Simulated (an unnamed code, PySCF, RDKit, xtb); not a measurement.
# C3H4Na+: a search for the lowest isomer, part 2 of 2

Task: start from the formula C3H4Na+ (charge +1), draw up candidate structures, narrow them down in stages, and characterise the one that lies lowest at 298.15 K.

xtb, the unnamed code and PySCF; isolated molecules. Earlier steps stand in the parts before.

## Step 12: Density, orbitals and dipole (PBE0/def2-TZVPD)

input.yaml reads:

```yaml
crystal:
  periodic: [false, false, false]
  atoms:
    - symbol: C
      position_ang: [-0.326666, 0.504675, -0.326975]
    - symbol: C
      position_ang: [-0.035943, -0.678499, -0.331992]
    - symbol: C
      position_ang: [-0.666342, 1.916003, -0.392419]
    - symbol: Na
      position_ang: [-0.309785, -0.605226, 2.218695]
    - symbol: H
      position_ang: [-0.636340, 2.233549, -1.447013]
    - symbol: H
      position_ang: [-1.681997, 2.112704, -0.017305]
    - symbol: H
      position_ang: [0.053232, 2.538675, 0.160257]
    - symbol: H
      position_ang: [0.235191, -1.707541, -0.518399]
basis:
  gaussian:
    orbitals: def2-TZVPD
total_charge: 1
hamiltonian:
  xc: {name: PBE0}
output: {forces: true, orbitals: {seedname: orbitals}}
```

Launch:

```console
dft run input.yaml --threads 1 --pin off --max-ram 2610MiB --events-out events.jsonl --progress --plain --runs-dir runs
```

What it wrote, cut to the lines that bear on the results:

```text
Warning: RAYON_NUM_THREADS=1 ignored (pool sized by the plan → 1); use --threads N
Functional definition: PBE0
  name "PBE0"
[...]
1056 factors; their error is unknown
[...]
mean field -7579.94654698 eV, -278.5578977291 hartree, gradient 2.6e-5 eV, S^2 0.000000; 0 other end points of the search recorded, 0 dependent functions left out
[...]
reference -7579.94657805 eV, -278.5578988711 hartree; 16, 16 occupied and 166, 166 virtual orbitals, 1056 factors
[...]
Atom 3 at    -0.309785    -0.605226     2.218695 Å, force     0.002925     0.019191    -0.076446 eV/Å
Atom 4 at    -0.636340     2.233549    -1.447013 Å, force    -0.006721    -0.079968     0.257540 eV/Å
Atom 5 at    -1.681997     2.112704    -0.017305 Å, force     0.258552    -0.066899    -0.081999 eV/Å
Atom 6 at     0.053232     2.538675     0.160257 Å, force    -0.177970    -0.174011    -0.126741 eV/Å
Atom 7 at     0.235191    -1.707541    -0.518399 Å, force    -0.100301     0.381599     0.066856 eV/Å
Dipole moment:    -0.014126    -0.457478     1.259606 e Å
```

It took 9 s on 1 thread of Arm Neoverse V1, shared host.

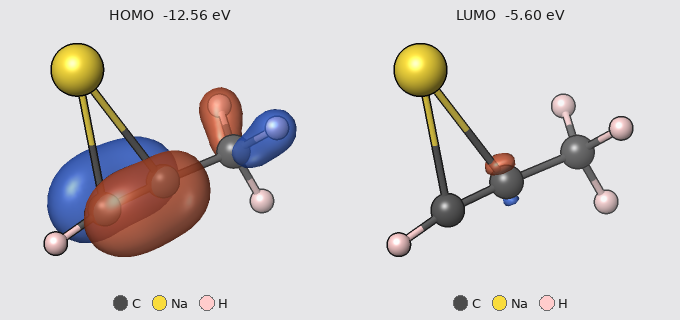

Frontier orbitals of this run, surfaces at ±0.2 Å^-3/2.

## Step 13: Frequencies after a tight-binding relaxation (GFN2-xTB)

start.xyz reads:

```xyz
8
c910
C     -0.326666     0.504675    -0.326975
C     -0.035943    -0.678499    -0.331992
C     -0.666342     1.916003    -0.392419
Na    -0.309785    -0.605226     2.218695
H     -0.636340     2.233549    -1.447013
H     -1.681997     2.112704    -0.017305
H      0.053232     2.538675     0.160257
H      0.235191    -1.707541    -0.518399
```

Launch:

```console
xtb start.xyz --gfn 2 --ohess tight --chrg 1
```

What it wrote, cut to the lines that bear on the results:

```text
[...]
         ::                     SUMMARY                     ::
         :::::::::::::::::::::::::::::::::::::::::::::::::::::
         :: total energy              -8.226841872106 Eh    ::
         :: gradient norm              0.000294840868 Eh/a0 ::
         :: HOMO-LUMO gap              2.402776888450 eV    ::
         ::.................................................::
         :: SCC energy                -8.429046187691 Eh    ::
         :: -> isotropic ES            0.139495499121 Eh    ::
         :: -> anisotropic ES         -0.008127735877 Eh    ::
         :: -> anisotropic XC          0.011147298003 Eh    ::
         :: -> dispersion             -0.002516982804 Eh    ::
         :: repulsion energy           0.202204315586 Eh    ::
         :: add. restraining           0.000000000000 Eh    ::
         :: total charge               1.000000000000 e     ::
         :::::::::::::::::::::::::::::::::::::::::::::::::::::
[...]
          | TOTAL ENERGY               -8.226841872104 Eh   |
          | TOTAL ENTHALPY             -8.165493034957 Eh   |
          | TOTAL FREE ENERGY          -8.202722714239 Eh   |
          | GRADIENT NORM               0.000294980207 Eh/α |
[...]
```

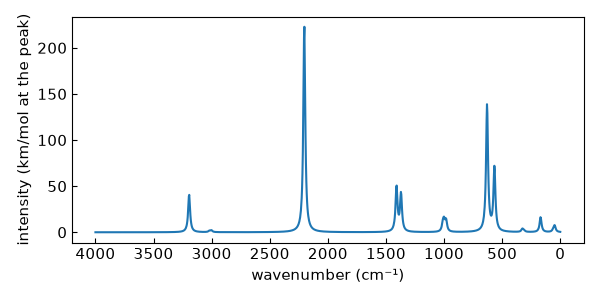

Harmonic infrared spectrum, unscaled, lines broadened by 10 cm⁻¹.

## Step 14: Electronic excitations (TD-CAM-B3LYP/def2-SVPD)

An in-house driver calls PySCF's response routines at TD-CAM-B3LYP/def2-SVPD; it has no typed input.

What it wrote:

```text
coarse grid: 7368 points
cycle   1  E = -278.4886789054  dE =  4.378e-01  |g| = 2.256e-01  |ddm| = 6.392e+00
cycle   2  E = -278.4986041548  dE = -9.925e-03  |g| = 1.481e-01  |ddm| = 1.411e+00
cycle   3  E = -278.5029609675  dE = -4.357e-03  |g| = 7.058e-02  |ddm| = 3.674e-01
cycle   4  E = -278.5041191145  dE = -1.158e-03  |g| = 2.061e-02  |ddm| = 9.502e-02
cycle   5  E = -278.5042301392  dE = -1.110e-04  |g| = 2.779e-03  |ddm| = 6.001e-02
cycle   6  E = -278.5042324528  dE = -2.314e-06  |g| = 5.618e-04  |ddm| = 1.346e-02
final grid: 66432 points
cycle   7  E = -278.5415203641  dE = -1.403e-05  |g| = 1.840e-03  |ddm| = 5.338e-02
cycle   8  E = -278.5415208309  dE = -4.668e-07  |g| = 1.360e-03  |ddm| = 7.622e-03
cycle   9  E = -278.5415213089  dE = -4.780e-07  |g| = 2.084e-04  |ddm| = 2.247e-03
cycle  10  E = -278.5415213141  dE = -5.177e-09  |g| = 1.562e-04  |ddm| = 5.753e-04
cycle  11  E = -278.5415213201  dE = -6.062e-09  |g| = 1.303e-05  |ddm| = 2.008e-04
cycle  12  E = -278.5415213202  dE = -5.292e-11  |g| = 3.479e-06  |ddm| = 2.891e-05
converged SCF energy = -278.5415213202

Static polarisability (au): isotropic 37.090, principal 28.384 31.524 51.362

Singlet excitations
state   eV       nm        f      main configurations
  1   5.8510    211.9   0.00626   H->L 0.65, H->L+1 0.18, H->L+3 0.11
  2   6.2500    198.4   0.00484   H->L+1 0.47, H->L 0.30, H->L+4 0.13
  3   6.4338    192.7   0.08942   H-1->L 0.83
  4   6.8003    182.3   0.00866   H-1->L+1 0.37, H->L+5 0.25, H-1->L 0.14
  5   7.1280    173.9   0.00028   H-1->L+5 0.67, H-1->L+2 0.28
  6   8.2748    149.8   0.14849   H->L+2 0.74, H-1->L+1 0.17
  7   8.3142    149.1   0.00004   H->L+3 0.51, H->L+1 0.26, H->L+4 0.13
  8   8.5443    145.1   0.02696   H-1->L+3 0.32, H-1->L+1 0.29, H->L+5 0.14

Triplet excitations (Tamm-Dancoff, eV): 5.3098 5.4943 5.8187
```

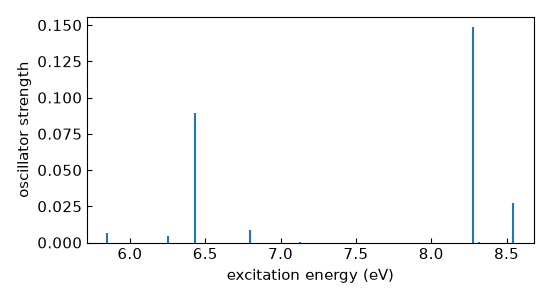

Vertical excitations as sticks.

The roots found:

```tsv
excited state	energy (eV)	strength
1	5.851	0.0063
2	6.250	0.0048
3	6.434	0.0894
4	6.800	0.0087
5	7.128	0.0003
6	8.275	0.1485
7	8.314	0.0000
8	8.544	0.0270
```

## Step 15: NMR shieldings (GIAO PBE0/pcSseg-1)

An in-house driver calls PySCF's response routines at GIAO PBE0/pcSseg-1; it has no typed input.

What it wrote:

```text
coarse grid: 7368 points
cycle   1  E = -278.4491230183  dE =  4.195e-01  |g| = 2.843e-01  |ddm| = 2.532e+00
cycle   2  E = -278.4546371290  dE = -5.514e-03  |g| = 2.433e-01  |ddm| = 6.237e-01
cycle   3  E = -278.4687202612  dE = -1.408e-02  |g| = 6.916e-02  |ddm| = 2.464e-01
cycle   4  E = -278.4697148848  dE = -9.946e-04  |g| = 3.247e-02  |ddm| = 6.623e-02
cycle   5  E = -278.4699783030  dE = -2.634e-04  |g| = 3.200e-03  |ddm| = 2.227e-02
cycle   6  E = -278.4699807665  dE = -2.463e-06  |g| = 9.581e-04  |ddm| = 3.726e-03
final grid: 66432 points
cycle   7  E = -278.4952756170  dE = -1.427e-05  |g| = 4.946e-03  |ddm| = 2.022e-02
cycle   8  E = -278.4952758013  dE = -1.844e-07  |g| = 4.795e-03  |ddm| = 8.371e-03
cycle   9  E = -278.4952812043  dE = -5.403e-06  |g| = 1.238e-03  |ddm| = 4.000e-03
cycle  10  E = -278.4952815803  dE = -3.760e-07  |g| = 1.433e-04  |ddm| = 8.692e-04
cycle  11  E = -278.4952815849  dE = -4.685e-09  |g| = 3.095e-05  |ddm| = 1.092e-04
cycle  12  E = -278.4952815851  dE = -1.560e-10  |g| = 2.974e-06  |ddm| = 1.852e-05
converged SCF energy = -278.4952815851

GIAO shielding tensors (ppm)
atom      isotropic    diamagn.    paramagn.     s11        s22        s33       span
  0 C       85.026     265.614    -180.588    -25.868     -7.558    288.505    314.373
  1 C      113.775     258.074    -144.300     34.643     43.908    262.773    228.130
  2 C      181.382     248.747     -67.365    171.480    172.033    200.633     29.153
  3 Na     595.835     626.345     -30.509    577.823    583.898    625.785     47.962
  4 H       28.231      25.131       3.100     23.351     25.944     35.399     12.048
  5 H       29.147      25.974       3.173     24.274     27.051     36.115     11.841
  6 H       29.150      26.781       2.368     24.276     27.056     36.117     11.841
  7 H       28.600      31.595      -2.995     23.002     23.933     38.865     15.862
```

Isotropic shieldings (absolute, not shifts):

```tsv
atoms	shielding (ppm)
C1	85.0
C2	113.8
C3	181.4
Na4	595.8
H5	28.23
H6	29.15
H7	29.15
H8	28.60
```

## Step 16: One electron fewer at the same geometry (PBE0/def2-TZVPD)

input.yaml reads:

```yaml
crystal:
  periodic: [false, false, false]
  atoms:
    - {symbol: C, position_ang: [-0.326666, 0.504675, -0.326975]}
    - {symbol: C, position_ang: [-0.035943, -0.678499, -0.331992]}
    - {symbol: C, position_ang: [-0.666342, 1.916003, -0.392419]}
    - {symbol: Na, position_ang: [-0.309785, -0.605226, 2.218695]}
    - {symbol: H, position_ang: [-0.636340, 2.233549, -1.447013]}
    - {symbol: H, position_ang: [-1.681997, 2.112704, -0.017305]}
    - {symbol: H, position_ang: [0.053232, 2.538675, 0.160257]}
    - {symbol: H, position_ang: [0.235191, -1.707541, -0.518399]}
basis:
  gaussian: {orbitals: def2-TZVPD}
total_charge: 2
magnetization: {spin_polarized: true, initial_magnetization: 1}
hamiltonian: {xc: pbe0}
```

Launch:

```console
dft run input.yaml --threads 1 --pin off --max-ram 2610MiB --events-out events.jsonl --progress --plain --runs-dir runs
```

What it wrote, cut to the lines that bear on the results:

```text
Warning: RAYON_NUM_THREADS=1 ignored (pool sized by the plan → 1); use --threads N
[... 2 set-up lines as earlier in the session ...]
[...]
1056 factors; their error is unknown
[...]
mean field -7564.94198949 eV, -278.0064904117 hartree, gradient 5.7e-6 eV, S^2 0.753044; 2 other end points of the search recorded, 0 dependent functions left out
reference -7564.94201640 eV, -278.0064914008 hartree; 16, 15 occupied and 166, 167 virtual orbitals, 1056 factors
Total energy: -7564.94201640 eV, -278.0064914008 hartree
```

Wall time 30 s (1 thread of Arm Neoverse V1, shared host); peak memory 0.56 GiB.

Difference from the parent: 15.00 eV.

## Step 17: One electron more at the same geometry (PBE0/def2-TZVPD)

input.yaml: that of step 16 with these lines changed.

```diff
@@ -12,5 +12,10 @@
 basis:
-  gaussian: {orbitals: def2-TZVPD}
-total_charge: 2
-magnetization: {spin_polarized: true, initial_magnetization: 1}
-hamiltonian: {xc: pbe0}
+  gaussian:
+    orbitals: def2-TZVPD
+scf:
+  lower_state_search: "off"
+hamiltonian:
+  xc: {name: PBE0}
+magnetization:
+  spin_polarized: true
+  initial_magnetization: 1
```

Launch:

```console
dft run input.yaml --threads 1 --pin off --max-ram 2610MiB --events-out events.jsonl --progress --plain --runs-dir runs
```

What it wrote, cut to the lines that bear on the results:

```text
Warning: RAYON_NUM_THREADS=1 ignored (pool sized by the plan → 1); use --threads N
[... 2 set-up lines as earlier in the session ...]
[...]
1056 factors; their error is unknown
[...]
mean field -7584.36920788 eV, -278.7204275196 hartree, gradient 8.8e-6 eV, S^2 0.750207; 0 other end points of the search recorded, 0 dependent functions left out
reference -7584.36927241 eV, -278.7204298908 hartree; 17, 16 occupied and 165, 166 virtual orbitals, 1056 factors
Total energy: -7584.36927241 eV, -278.7204298908 hartree
Checks for a lower state left out: stability, starts, cluster_reference, orbital_swaps, neighbouring_geometries, increment
```

It took 7.8 s on 1 thread of Arm Neoverse V1, shared host.

Parent less the species with the added electron: 4.42 eV.

## Step 18: The triplet at the same geometry (PBE0/def2-TZVPD)

input.yaml: that of step 17 with these lines changed.

```diff
@@ -12,10 +12,5 @@
 basis:
-  gaussian:
-    orbitals: def2-TZVPD
-scf:
-  lower_state_search: "off"
-hamiltonian:
-  xc: {name: PBE0}
-magnetization:
-  spin_polarized: true
-  initial_magnetization: 1
+  gaussian: {orbitals: def2-TZVPD}
+total_charge: 1
+magnetization: {spin_polarized: true, initial_magnetization: 2}
+hamiltonian: {xc: {name: PBE0}}
```

Launch:

```console
dft run input.yaml --threads 1 --pin off --max-ram 2610MiB --events-out events.jsonl --progress --plain --runs-dir runs
```

What it wrote, cut to the lines that bear on the results:

```text
Warning: RAYON_NUM_THREADS=1 ignored (pool sized by the plan → 1); use --threads N
[... 2 set-up lines as earlier in the session ...]
[...]
1056 factors; their error is unknown
[...]
mean field -7574.62259992 eV, -278.3622462836 hartree, gradient 9.8e-6 eV, S^2 2.006970; 4 other end points of the search recorded, 0 dependent functions left out
reference -7574.62264844 eV, -278.3622480664 hartree; 17, 15 occupied and 165, 167 virtual orbitals, 1056 factors
Total energy: -7574.62264844 eV, -278.3622480664 hartree
```

It took 62 s on 1 thread of Arm Neoverse V1, shared host; peak memory 0.57 GiB.

It lies 5.32 eV above the singlet.

## Step 19: Stability of the closed-shell solution (PBE0/def2-SVP)

input.py reads:

```python
from pyscf import gto, dft

mol = gto.Mole()
mol.atom = [
    ('C', (-0.326666, 0.504675, -0.326975)),
    ('C', (-0.035943, -0.678499, -0.331992)),
    ('C', (-0.666342, 1.916003, -0.392419)),
    ('Na', (-0.309785, -0.605226, 2.218695)),
    ('H', (-0.636340, 2.233549, -1.447013)),
    ('H', (-1.681997, 2.112704, -0.017305)),
    ('H', (0.053232, 2.538675, 0.160257)),
    ('H', (0.235191, -1.707541, -0.518399)),
]
mol.max_memory = 1860
mol.verbose = 3
mol.basis = 'def2-svp'
mol.spin = 0
mol.charge = 1
mol.build()

mf = dft.RKS(mol)
mf.xc = 'pbe0'
mf = mf.density_fit(auxbasis='def2-universal-jkfit')
mf.grids.level = 3
mf.max_cycle = 100
mf.kernel()
if not mf.converged:
    mf = mf.newton().run(mf.mo_coeff, mf.mo_occ)

e_tot = mf.e_tot
print('E(%s) = %.9f' % ('PBE0', e_tot))
mo_i, mo_e, stable_i, stable_e = mf.stability(internal=True, external=True, return_status=True)
print('stable: internal', stable_i, 'external', stable_e)
```

Launch:

```console
OMP_NUM_THREADS=1 python input.py
```

What it wrote:

```text
converged SCF energy = -278.371504436288
E(PBE0) = -278.371504436
<class 'pyscf.df.df_jk.DFRKS'> wavefunction is stable in the internal stability analysis
<class 'pyscf.df.df_jk.DFRKS'> wavefunction is stable in the real -> complex stability analysis
<class 'pyscf.df.df_jk.DFRKS'> wavefunction is stable in the RHF/RKS -> UHF/UKS stability analysis
stable: internal True external True
```

## Step 20: Results

This closing draws on all 2 parts.

```
                                                       quantity                                                                    value
                                         lowest structure found                                          [CH3][C][CH][Na] ‡, singlet, Cs
                                                  next finalist                   [CH2][C][CH2][Na] ‡, singlet, 4.5 kcal/mol higher in G
                      share at equilibrium, among the finalists                                                                   99.9 %
                                                         funnel  23 starts, 14 minima at GFN2-xTB, 7 screening runs, 5 relaxed, 2 ranked
harmonic wavenumbers, lowest and highest (PBE0-D3(BJ)/def2-SVP)                                                         58 and 3428 cm⁻¹
                            rotational constants, same geometry                                             0.3931, 0.1203, 0.09379 cm⁻¹
                                  HOMO energy (PBE0/def2-TZVPD)                                                                -12.56 eV
                                  LUMO energy (PBE0/def2-TZVPD)                                                                 -5.60 eV
                                HOMO–LUMO gap (PBE0/def2-TZVPD)                                                                  6.95 eV
                     lowest excitation (TD-CAM-B3LYP/def2-SVPD)                                                      5.85 eV (f = 0.006)
                   strongest of the states computed, same level                                                      8.27 eV (f = 0.148)
            lowest triplet excitation, same level, Tamm-Dancoff                                                                  5.31 eV
                                     vertical ionisation energy                                                                 15.00 eV
                 vertical recombination energy (electron added)                                                                  4.42 eV
                                  vertical triplet less singlet                                                                 +5.32 eV
```

What this shows: `[CH3][C][CH][Na]` ‡ comes out lowest. The margin of 4.5 kcal/mol over the next finalist is beyond the usual error of the last level; it says nothing of structures that weren't ranked. GFN2-xTB, HF/STO-3G, r2SCAN-D4/def2-SVP, PBE0-D3(BJ)/def2-SVP, HF/def2-TZVP and MP2/def2-TZVP already put its bonding pattern lowest among the structures in one piece. One minimum inside the window was never screened. Lowest found is not proven lowest: the search is finite, and each finalist counts with one conformer. Patterns outside the rules of the enumeration were met only by chance. Bonds to the alkali or alkaline-earth atom are largely ionic, and its place along soft bends is ill-defined.

‡ marks the bonded skeleton alone, with all bonds drawn single: no Lewis structure was assigned that passes a check against the bond lengths.
